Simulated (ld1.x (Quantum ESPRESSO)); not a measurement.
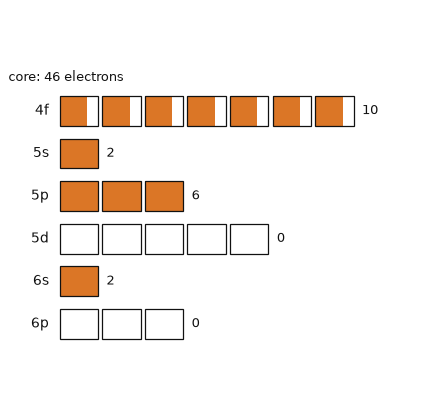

Fig. 1: The valence shells of the reference configuration: a box for each of the 2l + 1 orbitals, shaded by the share of the shell that is filled, with the electron count at the right.

Dy: pseudopotential generation

System: dysprosium (Dy, Z = 66), core [Kr] 4d10, reference valence 4f10 5s2 5p6 5d0 6s2 6p0, valence charge 20.
Method: PAW potential, PBEsol, scalar-relativistic, made with ld1.x (Quantum ESPRESSO) 7.5.

### The input
```
 &input
   title='Dy', zed=66., rel=1, dft='PBESOL', iswitch=3,
   config='[Xe] 4f10 5d0 6s2 6p0',
   nld=4, rlderiv=4.30, eminld=-6.0, emaxld=5.0, deld=0.02
 /
 &inputp
   pseudotype=3, lpaw=.true., tm=.true., lloc=-2, rcloc=1.15,
   nlcc=.true., new_core_ps=.true., rcore=0.80,
   which_augfun='PSQ', rmatch_augfun_nc=.true.,
   file_pseudopw='Dy.UPF', file_wfcaegen='ae.wfc', file_wfcncgen='nc.wfc', file_beta='beta', file_chi='chi', file_wfcusgen='us.wfc'
 /
8
5S  1  0   2.00   0.00  1.85  2.05  0.0
6S  2  0   2.00   0.00  1.85  2.05  0.0
5P  2  1   6.00   0.00  2.40  3.10  0.0
6P  3  1   0.00   0.00  2.40  3.10  0.0
5D  3  2   0.00   0.00  3.25  3.95  0.0
5D  3  2   0.00  -0.60  3.25  3.95  0.0
4F  4  3  10.00   0.00  0.65  0.80  0.0
4F  4  3   0.00  -0.45  0.65  0.80  0.0
 &test
   configts(1)='4f10 5s2 5p6 5d0 6s2 6p0'
 /
```

Hardware: 1 CPU thread, shared host.

Run as:
```bash
ld1.x < Dy.in > Dy.out
```

### Output
```
     Program LD1 v.7.5
     --------------------------- All-electron run ----------------------------

     Dy
     scalar relativistic calculation

     atomic number is 66.00
     dft =PBESOL   lsd =0 sic =0 latt =0  beta=0.20 tr2=1.0E-14
     Exchange-correlation= PBESOL
                           (   1   4  10   8   0   0   0)
     mesh =1265 r(mesh) = 100.51885 a.u. xmin = -7.00 dx = 0.01250
     1 Ry =  13.60569312 eV, c = 137.03599908

     n l     nl                  e(Ry)          e(Ha)          e(eV)
     1 0     1S 1( 2.00)     -3942.5433     -1971.2716    -53641.0340
     2 0     2S 1( 2.00)      -656.5466      -328.2733     -8932.7717
     2 1     2P 1( 6.00)      -582.5863      -291.2931     -7926.4900
     3 0     3S 1( 2.00)      -146.1239       -73.0620     -1988.1171
     3 1     3P 1( 6.00)      -123.4238       -61.7119     -1679.2666
     4 0     4S 1( 2.00)       -28.8819       -14.4409      -392.9581
     4 1     4P 1( 6.00)       -21.4089       -10.7045      -291.2835
     3 2     3D 1(10.00)       -94.2315       -47.1158     -1282.0850
     5 0     5S 1( 2.00)        -3.5984        -1.7992       -48.9582
     5 1     5P 1( 6.00)        -1.8651        -0.9326       -25.3764
     4 2     4D 1(10.00)       -11.2374        -5.6187      -152.8924
     4 3     4F 1(10.00)        -0.2317        -0.1158        -3.1518
     5 2     5D 1( 0.00)        -0.0874        -0.0437        -1.1885
     6 0     6S 1( 2.00)        -0.2766        -0.1383        -3.7639
     6 1     6P 1( 0.00)        -0.0838        -0.0419        -1.1406

     final scf error:  8.7E-15 reached in  29 iterations

     Etot =  -24306.486801 Ry,  -12153.243401 Ha, -330706.600317 eV

     Ekin =   26224.062674 Ry,   13112.031337 Ha,  356796.549179 eV
     Encl =  -59494.316871 Ry,  -29747.158436 Ha, -809461.417915 eV
     Eh   =    9481.706575 Ry,    4740.853288 Ha,  129005.189943 eV
     Exc  =    -517.939179 Ry,    -258.969589 Ha,   -7046.921523 eV

     normalization and overlap integrals

     s(1S/1S) =  1.000000  <r> =   0.0211  <r2> =    0.0006  r(max) =   0.0134
     s(2S/2S) =  1.000000  <r> =   0.0898  <r2> =    0.0095  r(max) =   0.0760
     s(2P/2P) =  1.000000  <r> =   0.0795  <r2> =    0.0077  r(max) =   0.0614
     s(3S/3S) =  1.000000  <r> =   0.2346  <r2> =    0.0629  r(max) =   0.2145
     s(3P/3P) =  1.000000  <r> =   0.2335  <r2> =    0.0632  r(max) =   0.2118
     s(4S/4S) =  1.000000  <r> =   0.5300  <r2> =    0.3172  r(max) =   0.4955
     s(4P/4P) =  1.000000  <r> =   0.5618  <r2> =    0.3591  r(max) =   0.5145
     s(3D/3D) =  1.000000  <r> =   0.2121  <r2> =    0.0529  r(max) =   0.1734
     s(5S/5S) =  1.000000  <r> =   1.3009  <r2> =    1.9075  r(max) =   1.1593
     s(5P/5P) =  1.000000  <r> =   1.5468  <r2> =    2.7306  r(max) =   1.3302
     s(4D/4D) =  1.000000  <r> =   0.6099  <r2> =    0.4320  r(max) =   0.5341
     s(4F/4F) =  1.000001  <r> =   0.8816  <r2> =    1.0927  r(max) =   0.5408
     s(5D/5D) =  1.000000  <r> =   3.4808  <r2> =   15.6778  r(max) =   2.1124
     s(6S/6S) =  1.000000  <r> =   4.0953  <r2> =   19.1091  r(max) =   3.4828
     s(6P/6P) =  1.000000  <r> =   5.8782  <r2> =   40.0272  r(max) =   4.7605

     ------------------------ End of All-electron run ------------------------

     --------------------- Generating PAW atomic setup --------------------

      Generating local potential from pseudized AE potential:
      Matching radius rcloc =   1.1500
      Enforcing V''(0)=0 (lloc=-2)

      Local pseudo, rcloc= 1.145 Estimated cut-off energy=    24.13 Ry

      Computing core charge for nlcc:

       r > 0.81 : true rho core
      Core charge pseudized with two Bessel functions
      Integrated core pseudo-charge :  25.77
      Wfc-us  5S rcutus= 2.035  Estimated cut-off energy=    13.20 Ry
      Wfc-us  6S rcutus= 2.035  Estimated cut-off energy=    26.36 Ry
      Wfc-us  5P rcutus= 3.112  Estimated cut-off energy=     9.13 Ry
      Wfc-us  6P rcutus= 3.112  Estimated cut-off energy=    17.16 Ry
      Wfc-us  5D rcutus= 3.996  Estimated cut-off energy=     7.17 Ry
      Wfc-us  5D rcutus= 3.996  Estimated cut-off energy=    13.69 Ry
      Wfc-us  4F rcutus= 0.807  Estimated cut-off energy=   238.84 Ry
      Wfc-us  4F rcutus= 0.807  Estimated cut-off energy=   238.04 Ry

     Required augmentation: PSQ   radius:    3.950000

     Q pseudized with Bessel functions
     Expected ecutrho=    1385.5537 due to l1=  3   l2=  3

 %%%%%%%%%%%%%%%%%%%%%%%%%%%%%%%%%%%%%%%%%%%%%%%%%%%%%%%%%%%%%%%%%%%%%%%%%%%%%%
     Error in routine new_paw_hamiltonian (1):
     negative rho
 %%%%%%%%%%%%%%%%%%%%%%%%%%%%%%%%%%%%%%%%%%%%%%%%%%%%%%%%%%%%%%%%%%%%%%%%%%%%%%

     stopping ...
```

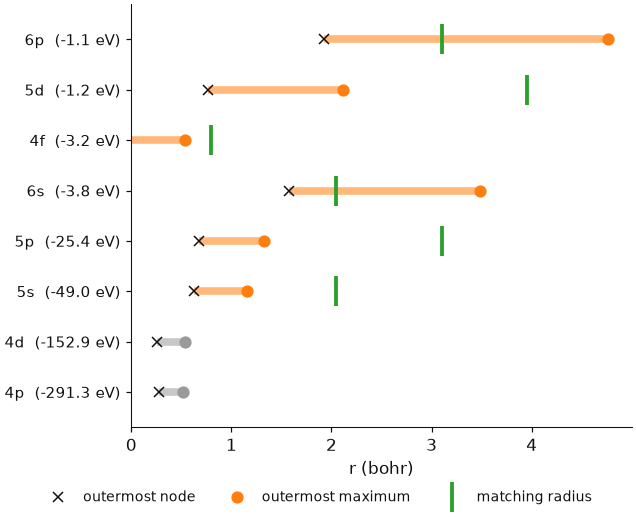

Fig. 2: Outer shells of the all-electron reference atom: each bar runs from the outermost node (or the nucleus) to the outermost maximum of u(r); the tick is the radius chosen for the pseudo-wave. Shells without a tick have no pseudo-wave of their own. Levels, nodes and maxima are from ld1.x, scalar-relativistic.

- Radii against the shells: 5s: 2.05 bohr, outside the maximum; 5p: 3.10 bohr, outside the maximum; 6s: 2.05 bohr, between node and maximum; 4f: 0.80 bohr, outside the maximum; 5d: 3.95 bohr, outside the maximum; 6p: 3.10 bohr, between node and maximum.

### What the run reported

| quantity | value |
| --- | --- |
| outcome | ended with an error |

### What went wrong

The generator stopped with the message “new_paw_hamiltonian: negative rho”. In words: the spherical valence density built from the smooth waves and the augmentation charge turned negative at some radius.

The run behind this lasted 0.28 s of wall time on one thread (processor not recorded).
